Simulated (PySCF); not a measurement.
Frequency calculation, with input and output: C$_{3}$H$_{3}$F$_{3}$O

C$_{3}$H$_{3}$F$_{3}$O (1,1,1-trifluoro-2,3-epoxypropane), computed with B3LYP/pcSseg-1 displacements along normal modes, gas phase (PySCF 2.14.0).

The input sets isotopic masses.

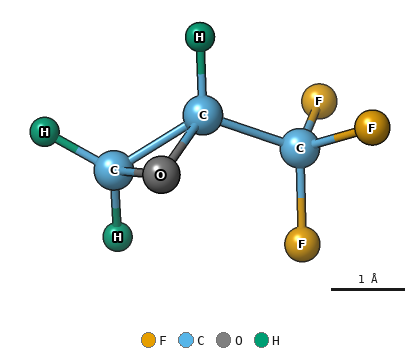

Figure 1. The structure (ball-and-stick view, seen at a tilt). Bond lengths as drawn: C–C 1.47 to 1.51 Å, C–F 1.34 to 1.35 Å, C–H 1.09 Å and C–O 1.41 to 1.43 Å.

## Key numbers

- outcome: converged
- wavenumbers, lowest and highest: 77 and 3188 cm⁻¹
- hardware: 1 CPU thread, shared host
- wall time: 9.1 min
- peak memory: 0.75 GiB

## Input file
```
{"job": {"xc": "B3LYP", "basis": "pcSseg-1", "grid": 2, "temperatures": [200, 298.15], "kind": "vib", "mass_numbers": [19, 12, 19, 19, 12, 12, 16, 1, 1, 1]}, "charge": 0, "multiplicity": 1}
F      1.404778     1.774310    -0.371187
C      0.209514     1.187760    -0.169286
F     -0.463806     1.940193     0.729549
F     -0.466770     1.226424    -1.329869
C      0.373233    -0.216718     0.359522
C     -0.563475    -1.280192    -0.013805
O      0.743119    -1.195350    -0.592288
H      0.899388    -0.248825     1.314657
H     -1.384543    -1.059476    -0.694006
H     -0.715908    -2.109508     0.676603
```

The first line tells a small driver script what to run in PySCF; the rest is the geometry in Å.

Command:
```bash
OMP_NUM_THREADS=1 python <driver script> task.json out
```

## The program's output
```
mode    cm-1    km/mol   phi_rrr   E(+)/cm-1  E(-)/cm-1
  1     77.31     4.13       0.6      16.29      16.51
  2    218.97     4.92       7.8      39.78      39.69
  3    239.36     0.82      52.5      45.36      41.40
  4    383.66     3.66      -1.8      68.94      69.19
  5    435.04     3.76      -9.3      77.93      78.74
  6    521.61     7.70      -3.3      93.84      93.98
  7    581.70     1.50      -4.9     104.57     104.87
  8    647.59    20.76      12.1     117.05     116.26
  9    787.61     4.15      65.0     144.30     139.46
 10    891.52    17.06     172.9     166.94     154.55
 11    929.60    48.53      16.4     167.85     166.92
 12   1012.27    41.80     -35.8     181.31     183.83
 13   1088.68    23.17      34.5     197.75     195.53
 14   1155.94    13.77      32.8     209.85     207.75
 15   1165.17     8.84      10.9     210.86     209.60
 16   1168.12   242.97     193.8     217.52     203.75
 17   1181.09   265.39     282.7     223.29     202.88
 18   1279.85    76.64    -112.5     226.57     234.35
 19   1298.18   122.20     -37.3     232.57     235.17
 20   1452.02    39.76     -25.9     260.55     262.54
 21   1523.79     5.66     125.8     279.23     269.96
 22   3092.92    10.76    1336.8     607.40     511.39
 23   3126.67     5.57   -1946.6     498.56     638.24
 24   3188.37     7.80    -282.9     566.78     587.06
```

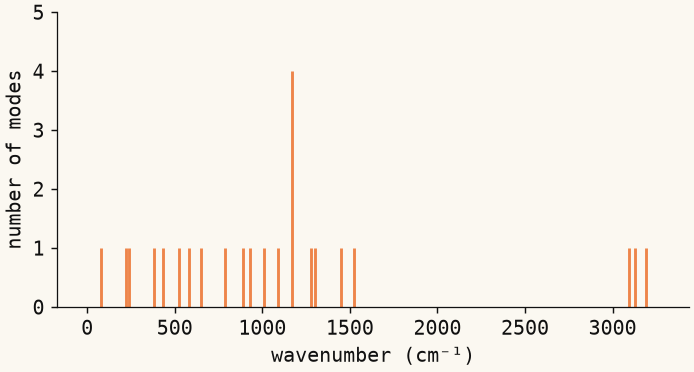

Figure 2. Harmonic vibrational wavenumbers from the force constants; neighbouring modes closer than 14 cm⁻¹ are counted in one stick. 24 modes from 77 to 3188 cm⁻¹, none imaginary.

Hardware used: one thread of Arm Neoverse V2. The machine was shared with other jobs.
